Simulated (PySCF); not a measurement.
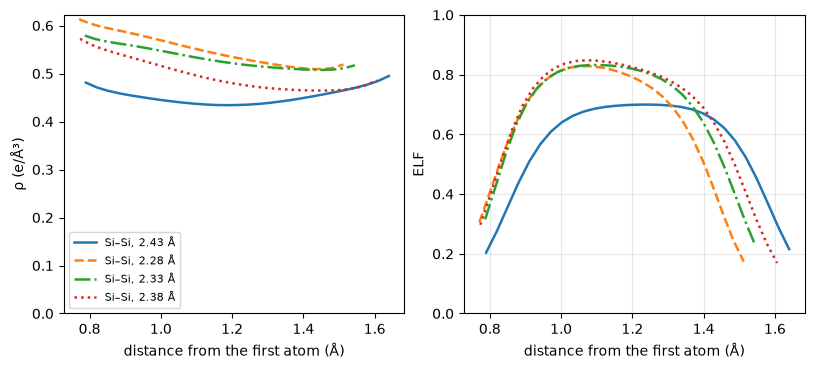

The picture shows: Si7 (charge +1, doublet). Electron density and ELF along straight lines between neighbouring atoms. The curves leave out the atomic cores.

Geometry: PBE-D3(BJ)/def2-SVP.

The calculation used DFT single point, gas phase, functional PBE0 in PySCF 2.14.0, density-fitted response routines.

```json
{"atom": "Si", "x (Å)": "0.5778", "y (Å)": "-1.7348", "z (Å)": "0.2170"}
{"atom": "Si", "x (Å)": "-0.1038", "y (Å)": "0.6028", "z (Å)": "0.8365"}
{"atom": "Si", "x (Å)": "-0.7201", "y (Å)": "1.9228", "z (Å)": "-1.0310"}
{"atom": "Si", "x (Å)": "-0.0939", "y (Å)": "-0.2223", "z (Å)": "-1.5615"}
{"atom": "Si", "x (Å)": "-0.7870", "y (Å)": "2.8164", "z (Å)": "1.0962"}
{"atom": "Si", "x (Å)": "0.5980", "y (Å)": "-1.0134", "z (Å)": "2.4357"}
{"atom": "Si", "x (Å)": "0.5365", "y (Å)": "-2.3622", "z (Å)": "-2.0473"}
```

> Compare the contacts.

Si–Si (2.43 Å): ρ at the midpoint is about 0.43 e/Å³; the ELF peaks at about 0.70 between the atoms.
Si–Si (2.28 Å): ρ is about 0.54 e/Å³ halfway; the ELF peaks at about 0.85 between the atoms; a shared electron pair.
Si–Si (2.33 Å): ρ is about 0.53 e/Å³ halfway; the ELF peaks at about 0.85 between the atoms, as expected for a covalent bond.
Si–Si (2.38 Å): ρ at the midpoint is about 0.48 e/Å³; the ELF peaks at about 0.85 between the atoms: a covalent bond.

Cost: the PySCF run behind this (7 atoms in its input) took 97 s of wall time on one thread of Arm Neoverse V1, with a peak memory of 0.63 GiB. The host was shared with other jobs.
